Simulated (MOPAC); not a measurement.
**Energy and gradient calculation of C2H7BSi**

The run: energy and gradient calculation of C2H7BSi, SMILES B[SiH]1CC1. Method and program: MNDO, closed shell (MOPAC 23.2.5).

The geometry comes from this level: GFN2-xTB.

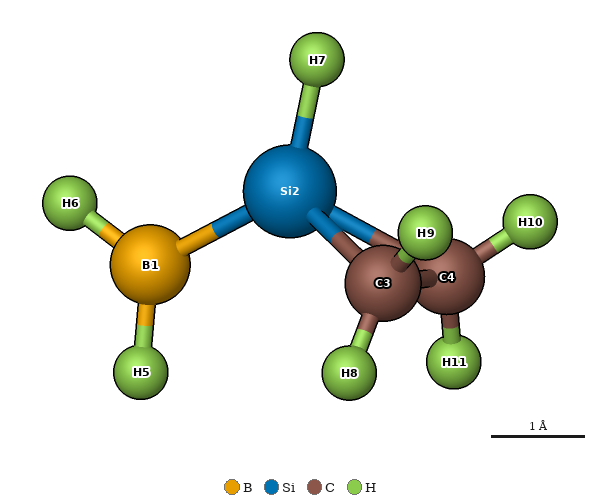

*The structure (ball-and-stick view, seen at a tilt; atoms are numbered from 1 in the order of the input).*

Bond lengths as drawn: B–H 1.17 Å, B–Si 1.90 Å, C–C 1.49 Å, C–H 1.08 Å, C–Si 1.92 Å and H–Si 1.47 Å.

Summary:

| quantity | value |
| --- | --- |
| outcome | converged |
| total energy | −18.780148 hartree |
| dispersion energy | 0.000000 hartree |
| heat of formation | 38.92 kcal/mol |
| basis functions | 23 |
| largest force | 3.417 eV/Å |
| HOMO | −8.84 eV |
| LUMO | 0.01 eV |
| dipole moment | 0.69 D |
| hardware | 1 thread of Arm Neoverse N1, 98 GiB of memory available, shared host |
| peak memory | 0.12 GiB |

MOPAC's energies along a path are heats of formation.

Input (c2h7bsi.mop):
```
MNDO 1SCF BONDS DISP GRADIENTS AUX(PRECISION=6) THREADS=1
C2H7BSi

B -1.317380 1 1.521140 1 -0.636200 1
Si 0.284450 1 0.764940 1 0.051740 1
C 0.237220 1 -0.921490 1 0.973770 1
C 0.759750 1 -1.038040 1 -0.420120 1
H -2.236750 1 0.859720 1 -0.934010 1
H -1.419110 1 2.679080 1 -0.787960 1
H 1.524800 1 1.435990 1 0.464200 1
H -0.722140 1 -1.373910 1 1.174920 1
H 0.943450 1 -1.084510 1 1.773350 1
H 1.805810 1 -1.278310 1 -0.529990 1
H 0.139890 1 -1.564610 1 -1.129700 1
```

Run as:
```bash
mopac c2h7bsi.mop
```

The program's output:
```
MOPAC v23.2.5
MNDO CALCULATION RESULTS

 *  MNDO       - The MNDO Hamiltonian to be used
 *  1SCF       - DO 1 SCF AND THEN STOP
 *  THREADS=1  - MULTI-THREADING NOT USED
 *  AUX        - OUTPUT AUXILIARY INFORMATION
 *  GRADIENTS  - ALL GRADIENTS TO BE PRINTED
 *  DISP       - PRINT DISPERSION AND HYDROGEN BOND ENERGIES
 *  BONDS      - FINAL BOND-ORDER MATRIX TO BE PRINTED
MNDO 1SCF BONDS DISP GRADIENTS AUX(PRECISION=6) THREADS=1
 C2H7BSi

   ATOM   CHEMICAL          X               Y               Z
  NUMBER   SYMBOL      (ANGSTROMS)     (ANGSTROMS)     (ANGSTROMS)

     1       B         -1.31738000  *   1.52114000  *  -0.63620000  *
     2      Si          0.28445000  *   0.76494000  *   0.05174000  *
     3       C          0.23722000  *  -0.92149000  *   0.97377000  *
     4       C          0.75975000  *  -1.03804000  *  -0.42012000  *
     5       H         -2.23675000  *   0.85972000  *  -0.93401000  *
     6       H         -1.41911000  *   2.67908000  *  -0.78796000  *
     7       H          1.52480000  *   1.43599000  *   0.46420000  *
     8       H         -0.72214000  *  -1.37391000  *   1.17492000  *
     9       H          0.94345000  *  -1.08451000  *   1.77335000  *
    10       H          1.80581000  *  -1.27831000  *  -0.52999000  *
    11       H          0.13989000  *  -1.56461000  *  -1.12970000  *

          CARTESIAN COORDINATES

    NO.       ATOM           X           Y           Z

     1         B         -1.3174      1.5211     -0.6362
     2        Si          0.2845      0.7649      0.0517
     3         C          0.2372     -0.9215      0.9738
     4         C          0.7598     -1.0380     -0.4201
     5         H         -2.2367      0.8597     -0.9340
     6         H         -1.4191      2.6791     -0.7880
     7         H          1.5248      1.4360      0.4642
     8         H         -0.7221     -1.3739      1.1749
     9         H          0.9435     -1.0845      1.7733
    10         H          1.8058     -1.2783     -0.5300
    11         H          0.1399     -1.5646     -1.1297

           Empirical Formula: C2 H7 B Si  =    11 atoms

      MOLECULAR POINT GROUP   :   C1

      RHF CALCULATION, NO. OF DOUBLY OCCUPIED LEVELS = 11

 -------------------------------------------------------------------------------
 MNDO 1SCF BONDS DISP GRADIENTS AUX(PRECISION=6) THREADS=1
 C2H7BSi

     1SCF WAS SPECIFIED, SO BFGS WAS NOT USED
     SCF FIELD WAS ACHIEVED

                              MNDO CALCULATION

          FINAL HEAT OF FORMATION =         38.92352 KCAL/MOL =     162.85600 KJ/MOL

          TOTAL ENERGY            =     -11784.72068 KCAL/MOL = ELECTRONIC ENERGY + CORE-CORE REPULSION
          ENERGY OF ATOMS         =      11823.64420 KCAL/MOL
                              SUM =         38.92352 KCAL/MOL
          DISPERSION ENERGY       =          0.00000 KCAL/MOL
                              SUM =         38.92352 KCAL/MOL = FINAL HEAT OF FORMATION

          TOTAL ENERGY            =       -511.03386 EV
          ELECTRONIC ENERGY       =      -1718.59507 EV
          CORE-CORE REPULSION     =       1207.56121 EV
          COSMO AREA              =        123.44 SQUARE ANGSTROMS
          COSMO VOLUME            =        114.23 CUBIC ANGSTROMS

          GRADIENT NORM           =        120.56096          =       36.35050 PER ATOM
          IONIZATION POTENTIAL    =          8.840307 EV
          HOMO LUMO ENERGIES (EV) =         -8.840  0.007
          NO. OF FILLED LEVELS    =         11
          MOLECULAR WEIGHT        =         69.9728         POINT GROUP:  C1

          MOLECULAR DIMENSIONS (Angstroms)

            Atom       Atom       Distance
            H     9    H     6     5.12900
            H     7    H    11     3.58781
            H    10    H     8     3.02071

          SCF CALCULATIONS        =          1

          WALL-CLOCK TIME         =      0.012 SECONDS
          COMPUTATION TIME        =      0.013 SECONDS

          LARGEST ATOMIC GRADIENTS

          Atom     Label                     Cartesian Gradients           Cartesian Coordinates       |Gradient|
                                           X          Y          Z        X          Y          Z

             2      Si                 -39.259     65.392    -19.782    0.28445    0.76494    0.05174     78.795
             4       C                  15.346    -48.642     -9.761    0.75975   -1.03804   -0.42012     51.930
             3       C                   2.874    -45.590     23.923    0.23722   -0.92149    0.97377     51.566
             7       H                  36.870      6.173     13.407    1.52480    1.43599    0.46420     39.714
            11       H                   5.801      8.895     11.449    0.13989   -1.56461   -1.12970     15.616
            10       H                 -14.225      4.361      4.547    1.80581   -1.27831   -0.52999     15.558
             9       H                  -7.440      2.804    -13.210    0.94345   -1.08451    1.77335     15.418
             8       H                  12.176      7.350     -5.817   -0.72214   -1.37391    1.17492     15.366
             6       H                   4.478     12.005      0.370   -1.41911    2.67908   -0.78796     12.818
             5       H                  -6.388    -10.126     -1.794   -2.23675    0.85972   -0.93401     12.107

       FINAL  POINT  AND  DERIVATIVES

   PARAMETER     ATOM    TYPE            VALUE        GRADIENT
      1          1  B    CARTESIAN X    -1.317380    -10.230954  KCAL/ANGSTROM
      2          1  B    CARTESIAN Y     1.521140     -2.622787  KCAL/ANGSTROM
      3          1  B    CARTESIAN Z    -0.636200     -3.331851  KCAL/ANGSTROM
      4          2 Si    CARTESIAN X     0.284450    -39.259349  KCAL/ANGSTROM
      5          2 Si    CARTESIAN Y     0.764940     65.391750  KCAL/ANGSTROM
      6          2 Si    CARTESIAN Z     0.051740    -19.781553  KCAL/ANGSTROM
      7          3  C    CARTESIAN X     0.237220      2.873526  KCAL/ANGSTROM
      8          3  C    CARTESIAN Y    -0.921490    -45.589905  KCAL/ANGSTROM
      9          3  C    CARTESIAN Z     0.973770     23.923176  KCAL/ANGSTROM
     10          4  C    CARTESIAN X     0.759750     15.345587  KCAL/ANGSTROM
     11          4  C    CARTESIAN Y    -1.038040    -48.641570  KCAL/ANGSTROM
     12          4  C    CARTESIAN Z    -0.420120     -9.761174  KCAL/ANGSTROM
     13          5  H    CARTESIAN X    -2.236750     -6.388165  KCAL/ANGSTROM
     14          5  H    CARTESIAN Y     0.859720    -10.126405  KCAL/ANGSTROM
     15          5  H    CARTESIAN Z    -0.934010     -1.794279  KCAL/ANGSTROM
     16          6  H    CARTESIAN X    -1.419110      4.477741  KCAL/ANGSTROM
     17          6  H    CARTESIAN Y     2.679080     12.004505  KCAL/ANGSTROM
     18          6  H    CARTESIAN Z    -0.787960      0.369748  KCAL/ANGSTROM
     19          7  H    CARTESIAN X     1.524800     36.869609  KCAL/ANGSTROM
     20          7  H    CARTESIAN Y     1.435990      6.173358  KCAL/ANGSTROM
     21          7  H    CARTESIAN Z     0.464200     13.406651  KCAL/ANGSTROM
     22          8  H    CARTESIAN X    -0.722140     12.176275  KCAL/ANGSTROM
     23          8  H    CARTESIAN Y    -1.373910      7.350394  KCAL/ANGSTROM
     24          8  H    CARTESIAN Z     1.174920     -5.816798  KCAL/ANGSTROM
     25          9  H    CARTESIAN X     0.943450     -7.439774  KCAL/ANGSTROM
     26          9  H    CARTESIAN Y    -1.084510      2.804069  KCAL/ANGSTROM
     27          9  H    CARTESIAN Z     1.773350    -13.209604  KCAL/ANGSTROM
     28         10  H    CARTESIAN X     1.805810    -14.225309  KCAL/ANGSTROM
     29         10  H    CARTESIAN Y    -1.278310      4.361333  KCAL/ANGSTROM
     30         10  H    CARTESIAN Z    -0.529990      4.546932  KCAL/ANGSTROM
     31         11  H    CARTESIAN X     0.139890      5.800814  KCAL/ANGSTROM
     32         11  H    CARTESIAN Y    -1.564610      8.895258  KCAL/ANGSTROM
     33         11  H    CARTESIAN Z    -1.129700     11.448751  KCAL/ANGSTROM

   ATOM   CHEMICAL          X               Y               Z
  NUMBER   SYMBOL      (ANGSTROMS)     (ANGSTROMS)     (ANGSTROMS)

     1       B         -1.31738000  *   1.52114000  *  -0.63620000  *
     2      Si          0.28445000  *   0.76494000  *   0.05174000  *
     3       C          0.23722000  *  -0.92149000  *   0.97377000  *
     4       C          0.75975000  *  -1.03804000  *  -0.42012000  *
     5       H         -2.23675000  *   0.85972000  *  -0.93401000  *
     6       H         -1.41911000  *   2.67908000  *  -0.78796000  *
     7       H          1.52480000  *   1.43599000  *   0.46420000  *
     8       H         -0.72214000  *  -1.37391000  *   1.17492000  *
     9       H          0.94345000  *  -1.08451000  *   1.77335000  *
    10       H          1.80581000  *  -1.27831000  *  -0.52999000  *
    11       H          0.13989000  *  -1.56461000  *  -1.12970000  *

                             CARTESIAN COORDINATES

   1    B       -1.317380000     1.521140000    -0.636200000
   2   Si        0.284450000     0.764940000     0.051740000
   3    C        0.237220000    -0.921490000     0.973770000
   4    C        0.759750000    -1.038040000    -0.420120000
   5    H       -2.236750000     0.859720000    -0.934010000
   6    H       -1.419110000     2.679080000    -0.787960000
   7    H        1.524800000     1.435990000     0.464200000
   8    H       -0.722140000    -1.373910000     1.174920000
   9    H        0.943450000    -1.084510000     1.773350000
  10    H        1.805810000    -1.278310000    -0.529990000
  11    H        0.139890000    -1.564610000    -1.129700000

           Empirical Formula: C2 H7 B Si  =    11 atoms

      MOLECULAR POINT GROUP   :   C1

                  EIGENVALUES
 -36.52429 -23.16364 -22.26708 -16.09508 -15.39929 -14.10290 -13.52672 -12.84465
 -11.50207 -10.79695  -8.84031   0.00680   1.20673   1.55248   1.74089   2.68916
   4.20916   4.66729   4.94513   5.18839   5.71434   5.81349   5.96040

              NET ATOMIC CHARGES AND DIPOLE CONTRIBUTIONS

  ATOM NO.   TYPE          CHARGE      No. of ELECS.   s-Pop       p-Pop
    1          B          -0.026913        3.0269     1.33134     1.69557
    2         Si           0.811691        3.1883     1.05065     2.13766
    3          C          -0.261136        4.2611     1.24901     3.01212
    4          C          -0.261792        4.2618     1.24911     3.01268
    5          H          -0.077070        1.0771     1.07707
    6          H          -0.085704        1.0857     1.08570
    7          H          -0.221743        1.2217     1.22174
    8          H           0.028953        0.9710     0.97105
    9          H           0.032318        0.9677     0.96768
   10          H           0.032426        0.9676     0.96757
   11          H           0.028970        0.9710     0.97103
 DIPOLE           X         Y         Z       TOTAL
 POINT-CHG.     0.161     1.520    -0.035     1.529
 HYBRID        -0.179    -0.828    -0.009     0.847
 SUM           -0.018     0.692    -0.043     0.694

          ATOMIC ORBITAL ELECTRON POPULATIONS

     Atom    s        px        py        pz
    1  B   1.33134   0.74099   0.79805   0.15653
    2 Si   1.05065   0.69114   0.59587   0.85066
    3  C   1.24901   0.95598   1.12337   0.93278
    4  C   1.24911   0.94567   1.10358   0.96343
    5  H   1.07707
    6  H   1.08570
    7  H   1.22174
    8  H   0.97105
    9  H   0.96768
   10  H   0.96757
   11  H   0.97103

          BONDING CONTRIBUTION OF EACH M.O.

  1.7099  1.7645  1.5515  1.9034  2.0797  2.1165  2.0679  2.0792  2.0760  1.9633
  2.0025 -0.8143 -2.0743 -1.3539 -1.6016 -1.9200 -1.9139 -1.8675 -1.8578 -1.9148
 -1.8487 -2.1398 -2.0079

            (VALENCIES)   BOND ORDERS

     1  B     (2.895)     6  H 0.942     5  H 0.941     2 Si 0.920     4  C 0.031     3  C 0.030     7  H 0.024

     2 Si     (3.693)     1  B 0.920     7  H 0.900     3  C 0.887     4  C 0.886     5  H 0.033     6  H 0.031

     3  C     (3.897)     4  C 1.016     8  H 0.971     9  H 0.971     2 Si 0.887     1  B 0.030     7  H 0.010

     4  C     (3.896)     3  C 1.016    11  H 0.971    10  H 0.970     2 Si 0.886     1  B 0.031

     5  H     (0.994)     1  B 0.941     2 Si 0.033     6  H 0.015

     6  H     (0.993)     1  B 0.942     2 Si 0.031     5  H 0.015

     7  H     (0.951)     2 Si 0.900     1  B 0.024     3  C 0.010

     8  H     (0.999)     3  C 0.971

     9  H     (0.999)     3  C 0.971

    10  H     (0.999)     4  C 0.970

    11  H     (0.999)     4  C 0.971

 *                    *
 * JOB ENDED NORMALLY *
 *                    *

 TOTAL JOB TIME:             0.02 SECONDS

 == MOPAC DONE ==
```

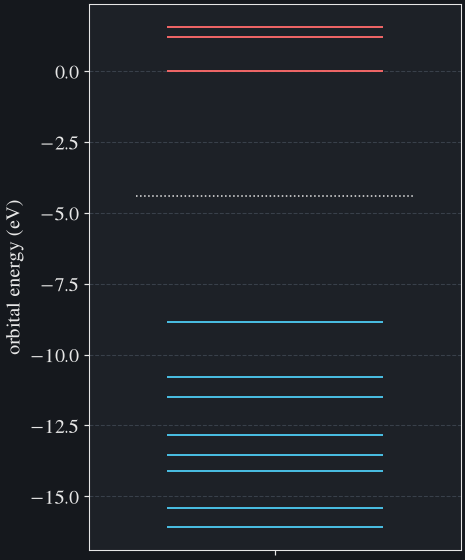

*Orbital energies near the frontier; the dotted line parts filled from empty levels, and levels within 0.02 eV of each other stand side by side.*

Highest filled −8.84 eV, lowest empty 0.01 eV, 8.85 eV apart.
